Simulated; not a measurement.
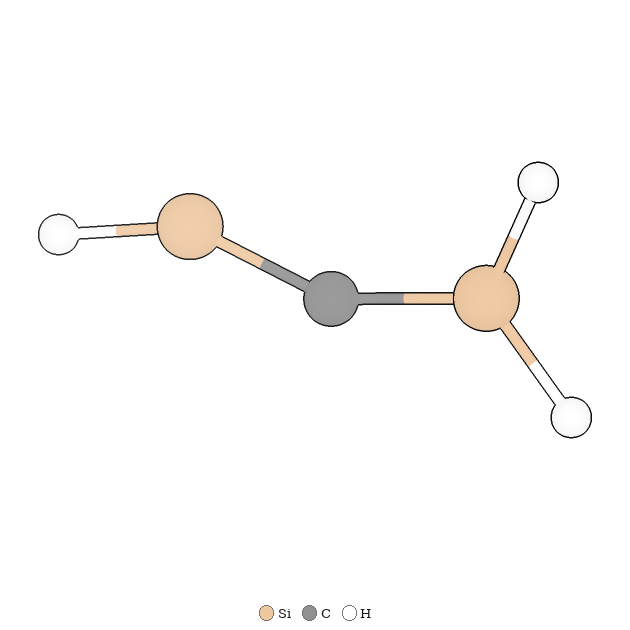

The picture comes from a calculation with the program.

The picture shows a molecular structure as a ball-and-stick model.

Charge +1, singlet.

> Count the atoms of each element.

CH₃Si₂⁺, 6 atoms: 1 carbon, 3 hydrogen and 2 silicon.

> Count the bonded pairs by element.

3 Si–H, 2 C–Si. Sticks follow a distance rule.

A run of the PBE0-D4/def2-TZVP calculation behind this (6 atoms in its input) took 12 s (wall time) on 2 threads of Arm Neoverse V2. The host was shared, and the program was a development build.
